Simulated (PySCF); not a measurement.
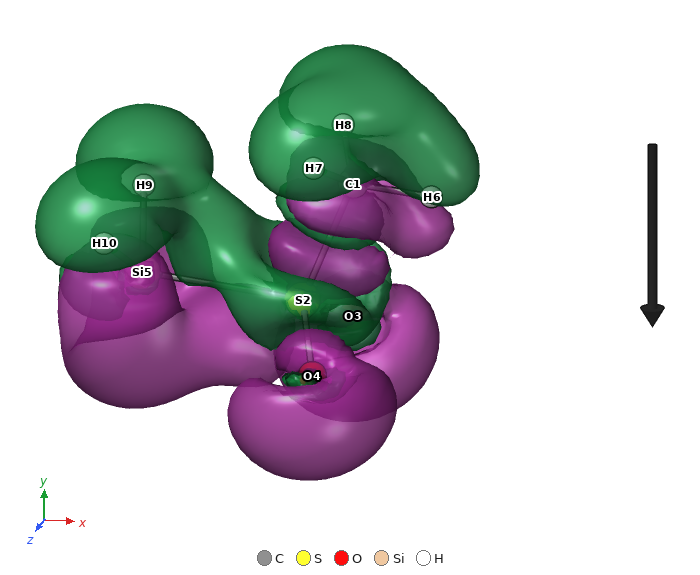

Figure 1: CH₅O₂SSi, doublet, SMILES `CS(=O)(=O)[SiH2]`. Change of the electron density in a uniform field of 0.41 V/Å along −y (arrow), surfaces at ±0.0015 e/Å³ (green: gain, purple: loss).

Method: HF/6-311+G**; geometry: GFN2-xTB; program: PySCF. No frequency check shows the geometry to be a minimum. The basis has diffuse s and p functions alone, which still leaves polarisabilities too small, most of all across bonds. The stability of the open-shell solution wasn't checked. GFN2-xTB bond lengths at metals and heavier atoms can be off by up to 0.1 Å and shapes distorted, which carries into these values. GFN2-xTB doesn't know the spin state, so this open-shell geometry is rough.

Geometry (Å), atoms numbered from 1:

```
C1       1.0858    1.5047   -0.0010
S2       0.3963   -0.2003    0.0007
O3       0.8083   -0.8229   -1.2391
O4       0.8113   -0.8217    1.2383
Si5     -1.8101    0.0204    0.0003
H6       2.1630    1.3992   -0.0039
H7       0.7482    2.0050    0.8959
H8       0.7459    2.0042   -0.8993
H9      -2.0649    0.8193   -1.1996
H10     -2.0619    0.8205    1.2044
```

The field was applied in both directions; the picture shows the one opposite to the script's first.

> What dipole is induced, and what polarisability does it imply?

The induced dipole is 1.12 D (along the field); α along this axis, from the fields in both directions, is 55 bohr³ (8.2 Å³).

Cost of the run: 17 s on 1 thread of Arm Neoverse V1, on a shared host, peak memory 0.48 GiB.
